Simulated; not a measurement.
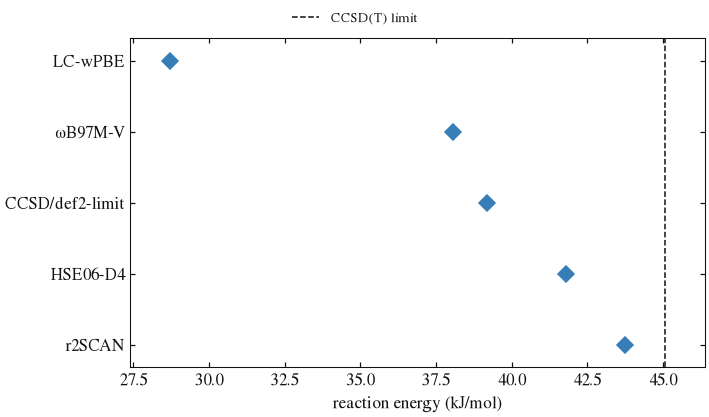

Electronic reaction energy of SnH₂SCl₂ ([SH][SnH]([Cl])[Cl]) + H₂ ([H][H]) → SnH₂Cl₂ ([Cl][SnH2][Cl]) + H₂S (S) (SMILES in brackets) at several levels (functionals in def2-TZVPP unless a basis is named), isolated molecules at PBE0-D4 triple-zeta geometries, minima by their frequencies, no zero-point or thermal terms. The line is frozen-core CCSD(T) at the basis limit (MP2 extrapolated from triple and quadruple zeta, plus CCSD(T) less MP2 in a smaller set). No dispersion term is added to LC-wPBE and r2SCAN. Core potentials past Kr. The limit lies 8.6 kJ/mol from CCSD(T)/def2-TZVPP, so the line itself is uncertain by a part of that.

Question: What do zero-point energy and temperature add?

Answer: Zero-point change 7.9 kJ/mol; at 298.15 K and 1 bar the CCSD(T) limit plus thermal terms gives an enthalpy of reaction of 48.2 and a free energy of 44.7 kJ/mol (harmonic PBE0-D4 modes, ideal gas).

Question: What range do the values span, the line included?

Answer: From 28.7 kJ/mol (LC-wPBE) to 45.1 kJ/mol (CCSD(T) limit).

Caveats: outer-core shells are correlated without core-valence functions, which makes the correlated values less sure; spin-orbit coupling is left out, and with Sn it can shift these values.
